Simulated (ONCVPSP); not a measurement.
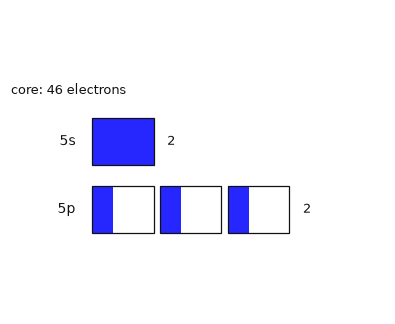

Fig. 1: The valence shells of the reference configuration: a box for each of the 2l + 1 orbitals, shaded by the share of the shell that is filled, with the electron count at the right.

**Pseudopotential generation for I**

- system: iodine (I, Z = 53), core [Kr] 4d10, reference valence 5s2 5p2 (an ion of charge +3), valence charge 7.
- method: ONCV potential, LDA (Perdew-Wang 92), scalar-relativistic, made with ONCVPSP 4.0.1

### Input
```
# ATOM AND REFERENCE CONFIGURATION
# atsym  z   nc   nv     iexc    psfile
  I 53.00    9    2  -001012      upf
#
#   n    l    f
    1    0    2.00
    2    0    2.00
    2    1    6.00
    3    0    2.00
    3    1    6.00
    3    2   10.00
    4    0    2.00
    4    1    6.00
    4    2   10.00
    5    0    2.00
    5    1    2.00
#
# PSEUDOPOTENTIAL AND OPTIMIZATION
# lmax
    2
#
#   l,   rc,      ep,       ncon, nbas, qcut
    0    1.50    0.00    5    8    4.70
    1    1.60    0.00    4    8    4.90
    2    1.65    0.20    4    8    6.90
#
# LOCAL POTENTIAL
# lloc, lpopt,  rc(5),   dvloc0
    4    1    1.00    0.00
#
# VANDERBILT-KLEINMAN-BYLANDER PROJECTORs
# l, nproj, debl
    0    1    2.60
    1    2    3.90
    2    2    2.10
#
# MODEL CORE CHARGE
# icmod, fcfact, rcfact
    0    0.00    0.00
#
# LOG DERIVATIVE ANALYSIS
# epsh1, epsh2, depsh
   -3.00    5.00    0.02
#
# OUTPUT GRID
# rlmax, drl
    6.00    0.01
#
# TEST CONFIGURATIONS
# ncnf
    4
# nvcnf
#   n    l    f
    2
    5    0    2.00
    5    1    5.00
#
    2
    5    0    2.00
    5    1    4.00
#
    2
    5    0    2.00
    5    1    3.00
#
    2
    5    0    2.00
    5    1    1.00
#
```

Hardware: 1 CPU thread, shared host.

Launched with:
```bash
oncvpsp.x < I.dat > I.out
```

### Output (extracts)
```
ONCVPSP  (Optimized Norm-Conservinng Vanderbilt PSeudopotential)
scalar-relativistic version 4.0.1

#   n    l    f        energy (Ha)
    1    0    2.00    -1.2120445E+03
    2    0    2.00    -1.8831848E+02
    2    1    6.00    -1.6924166E+02
    3    0    2.00    -3.8947328E+01
    3    1    6.00    -3.2764598E+01
    3    2   10.00    -2.3478354E+01
    4    0    2.00    -7.8101110E+00
    4    1    6.00    -5.8672467E+00
    4    2   10.00    -3.0309903E+00
    5    0    2.00    -1.7218357E+00
    5    1    2.00    -1.2722078E+00

Reference configufation results
  iterations    21
  all-electron total energy (Ha)   -7.10837141D+03

Begin loop to  construct optimized pseudo wave functions
and semi-local pseudopoentials for all angular momenta

Calculating optimized projector #   1

 for l=   0

    Fraction of norm inside rc  0.291602
    Optimizing pswf for qcut=   4.69 a_B^-1,  ecut=  11.02 Ha
    Residual kinetic energy error=  8.16D-03 Ha
 ERROR pspot:  first pseudo wave function has node,          program will stop
 ERROR pspot: try changing psp parameters for this l
```

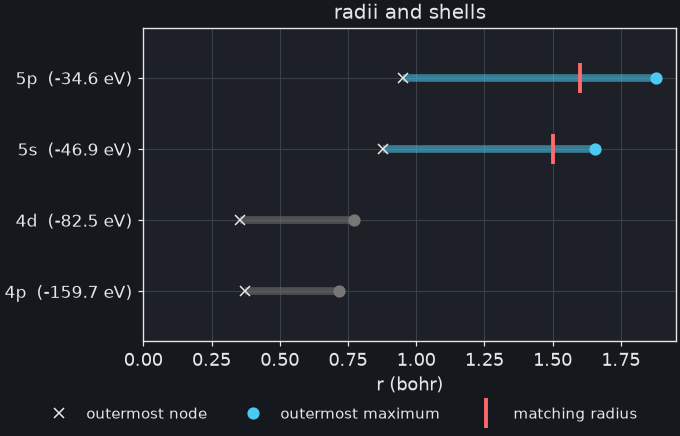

Fig. 2: Outer shells of the all-electron reference atom: each bar runs from the outermost node (or the nucleus) to the outermost maximum of u(r); the tick is the radius chosen for the pseudo-wave. Shells without a tick have no pseudo-wave of their own. Levels, nodes and maxima are from ld1.x, scalar-relativistic.

- Radii against the shells: 5s: 1.50 bohr, between node and maximum; 5p: 1.60 bohr, between node and maximum.

### Outcome

- outcome: ended with an error

### Diagnosis

The generator stopped with the message “ERROR pspot: first pseudo wave function has node, program will stop”. In words: the optimised pseudo-wave of the first projector has a node, so the radial equation cannot be inverted for a potential. It was at work on the s channel when it stopped.

Run time: the ONCVPSP run behind this lasted 0.13 s of wall time on one thread (processor not recorded).
